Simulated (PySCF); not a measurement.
**C$_{3}$H$_{6}$N$_{2}$Si: saddle-point search**

System: C$_{3}$H$_{6}$N$_{2}$Si.
Method: B3LYP-D3(BJ)/def2-SVP saddle search from the GFN2-xTB point and Hessian, gas phase (PySCF 2.14.0).

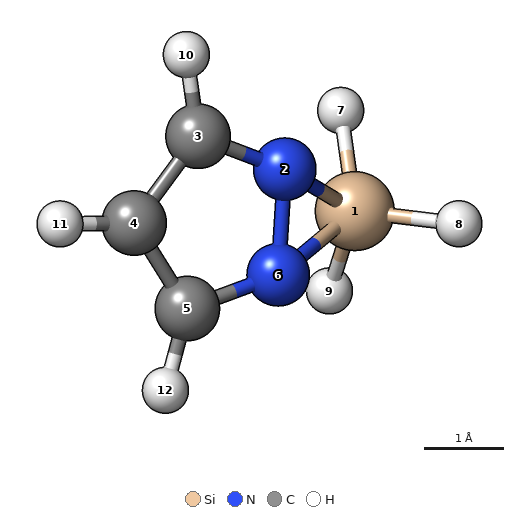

Figure 1. The input geometry (ball-and-stick view, seen at a tilt; atoms are numbered from 1 in the order of the input).

### Results in brief

```json
{"quantity": "outcome", "value": "converged"}
{"quantity": "total energy", "value": "−516.660651 hartree"}
{"quantity": "hardware", "value": "1 CPU thread, shared host"}
{"quantity": "wall time", "value": "39 s"}
{"quantity": "peak memory", "value": "0.55 GiB"}
```

### The input
```
{"job": {"xc": "B3LYP", "basis": "def2-SVP", "kind": "refine"}, "charge": 0, "multiplicity": 1}
Si    -1.174583     0.053903    -1.442019
N     -0.633703    -0.438185     0.263628
C      0.240717    -1.015508     1.074087
C      1.279508    -0.124761     1.315561
C      0.981034     0.992738     0.545501
N     -0.179858     0.792966    -0.060415
H     -1.264626    -1.318753    -1.965916
H     -2.458307     0.621866    -1.082109
H     -0.488985     0.785377    -2.519857
H      0.082159    -2.004342     1.457341
H      2.124439    -0.267009     1.958547
H      1.524891     1.909278     0.427258
```

The first line tells a small driver script what to run in PySCF; the rest is the geometry in Å.

Command:
```bash
OMP_NUM_THREADS=1 python <driver script> task.json out
```

### The program's output
```
step      E/eV     max force
  0    -14058.81832   1.1284
  1    -14059.02570   0.3442
  2    -14059.05166   0.1730
  3    -14059.05256   0.0787
  4    -14059.05241   0.0129
```

### Trajectory as extended XYZ (Å, eV, eV/Å), 5 frames, from step=0 to step=4
```
12
Properties=species:S:1:pos:R:3:forces:R:3 step=0 energy=-14058.81832
Si   -1.1746    0.0539   -1.4420   -0.5470  -0.0560  -0.9770
N    -0.6337   -0.4382    0.2636   -0.4780  -0.6820   0.7590
C     0.2407   -1.0155    1.0741    0.3000  -0.3520   0.3550
C     1.2795   -0.1248    1.3156    0.1240  -0.0150   0.1110
C     0.9810    0.9927    0.5455    0.5050   0.2030   0.2090
N    -0.1799    0.7930   -0.0604    0.1680   1.0750   0.2990
H    -1.2646   -1.3188   -1.9659   -0.1580  -0.4640  -0.3730
H    -2.4583    0.6219   -1.0821   -0.7380   0.1950  -0.2950
H    -0.4890    0.7854   -2.5199    0.1020   0.2390  -0.5580
H     0.0822   -2.0043    1.4573   -0.0790  -0.5970   0.1830
H     2.1244   -0.2670    1.9585    0.4660  -0.0670   0.3990
H     1.5249    1.9093    0.4273    0.3340   0.5220  -0.1120
12
Properties=species:S:1:pos:R:3:forces:R:3 step=1 energy=-14059.02570
Si   -1.2074    0.0584   -1.4725   -0.0690  -0.0310  -0.2290
N    -0.6128   -0.4489    0.2821   -0.2170  -0.2110   0.1640
C     0.2667   -1.0262    1.1054    0.0700  -0.1480   0.0840
C     1.3041   -0.1240    1.3532    0.1060  -0.0170   0.0810
C     1.0129    0.9969    0.5721    0.1600   0.0930   0.0220
N    -0.1543    0.7946   -0.0456   -0.0150   0.3380   0.0160
H    -1.3241   -1.3205   -2.0256   -0.0530  -0.1570  -0.0810
H    -2.5235    0.6253   -1.1579   -0.2850   0.0780  -0.1010
H    -0.5449    0.7991   -2.5832    0.0410   0.1000  -0.1490
H     0.1071   -2.0291    1.4820   -0.0100  -0.1910   0.0820
H     2.1452   -0.2583    2.0208    0.1500  -0.0220   0.1250
H     1.5637    1.9202    0.4408    0.1220   0.1670  -0.0130
12
Properties=species:S:1:pos:R:3:forces:R:3 step=2 energy=-14059.05166
Si   -1.2121    0.0594   -1.4698   -0.1500   0.0190  -0.0840
N    -0.6397   -0.4335    0.3196    0.0010  -0.0340   0.0590
C     0.2670   -1.0280    1.1119    0.0060  -0.0090   0.0070
C     1.3191   -0.1318    1.3427   -0.0030  -0.0010  -0.0040
C     1.0140    1.0034    0.5799    0.0010   0.0010   0.0020
N    -0.1788    0.8198   -0.0086    0.0450   0.0640   0.0510
H    -1.3181   -1.3343   -2.0101    0.0080  -0.0130  -0.0130
H    -2.5661    0.6225   -1.2408    0.0590  -0.0230  -0.0090
H    -0.5222    0.8015   -2.5733    0.0140   0.0000  -0.0170
H     0.1150   -2.0393    1.4850    0.0010  -0.0050  -0.0020
H     2.1805   -0.2793    1.9891    0.0150  -0.0020   0.0150
H     1.5742    1.9272    0.4461    0.0040   0.0040  -0.0040
12
Properties=species:S:1:pos:R:3:forces:R:3 step=3 energy=-14059.05256
Si   -1.2133    0.0657   -1.4710    0.0420   0.0410  -0.0020
N    -0.6568   -0.4280    0.3397    0.0360  -0.0360   0.0600
C     0.2587   -1.0259    1.1202   -0.0230   0.0250  -0.0210
C     1.3207   -0.1362    1.3353   -0.0060   0.0030  -0.0010
C     1.0123    0.9993    0.5749    0.0000   0.0060  -0.0090
N    -0.1914    0.8236    0.0033   -0.0010  -0.0330  -0.0270
H    -1.2781   -1.3318   -2.0092   -0.0120   0.0060   0.0070
H    -2.5716    0.6101   -1.2472   -0.0010  -0.0100  -0.0120
H    -0.5221    0.8169   -2.5700   -0.0180   0.0050   0.0040
H     0.1068   -2.0367    1.4951    0.0010  -0.0010   0.0020
H     2.1904   -0.2886    1.9708   -0.0110   0.0040  -0.0050
H     1.5772    1.9191    0.4298   -0.0040  -0.0100   0.0020
12
Properties=species:S:1:pos:R:3:forces:R:3 step=4 energy=-14059.05241
Si   -1.2150    0.0621   -1.4720    0.0050  -0.0050  -0.0010
N    -0.6469   -0.4314    0.3294    0.0060  -0.0070   0.0090
C     0.2651   -1.0275    1.1146   -0.0030   0.0010  -0.0030
C     1.3206   -0.1333    1.3396   -0.0020   0.0010  -0.0010
C     1.0123    1.0030    0.5796   -0.0030  -0.0020  -0.0030
N    -0.1854    0.8226   -0.0012    0.0080   0.0020   0.0060
H    -1.3089   -1.3341   -2.0093   -0.0020   0.0010  -0.0020
H    -2.5670    0.6209   -1.2460   -0.0020   0.0010  -0.0050
H    -0.5169    0.8022   -2.5729   -0.0060   0.0040  -0.0010
H     0.1152   -2.0399    1.4862    0.0000   0.0020   0.0000
H     2.1858   -0.2826    1.9816   -0.0010   0.0010   0.0000
H     1.5737    1.9255    0.4418    0.0010   0.0000  -0.0010
```

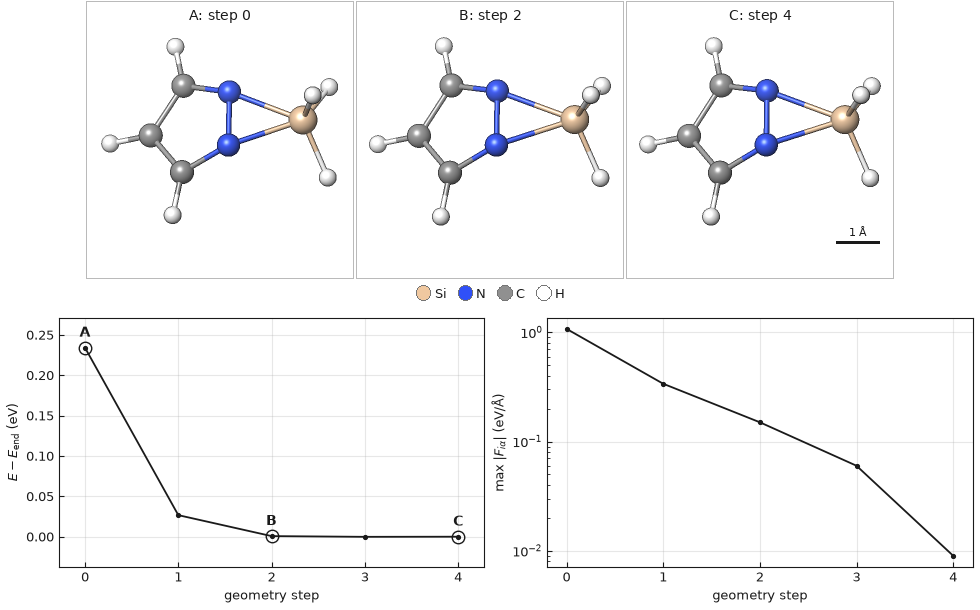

Figure 2. Frames of the saddle-point search (ball-and-stick view, seen at a tilt) above the curves, on which the letters mark them (steps are counted from 0).

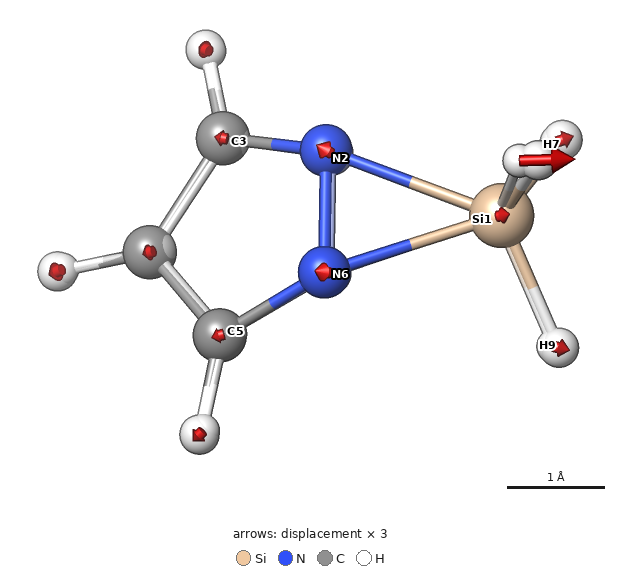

Figure 3. Start (faint) and end (solid) with the displacements as red arrows, magnified 3 times (ball-and-stick view, seen at a tilt). The two geometries are laid on each other by the best rigid fit. H8 moves most after the best rigid fit: 0.20 Å. By element the largest moves are H 0.20 Å, N 0.07 Å, Si 0.05 Å, C 0.05 Å. Among the contacts that change: Si1–N2 1.856 → 1.952 Å, Si1–H8 1.449 → 1.480 Å, Si1–H7 1.472 → 1.499 Å, N2–N6 1.352 → 1.377 Å. Among the angles that change: N2–Si1–H8 97.7° → 102.7°, H7–Si1–H8 113.6° → 110.4°, H8–Si1–H9 113.6° → 110.6°. After 4 geometry steps the energy has fallen by 0.234 eV. The largest force component goes from 1.1 to 0.009 eV/Å. (Atoms are counted from 1 in the order of the input.)

Hardware: one thread of Arm Neoverse V2. The machine was shared with other jobs.
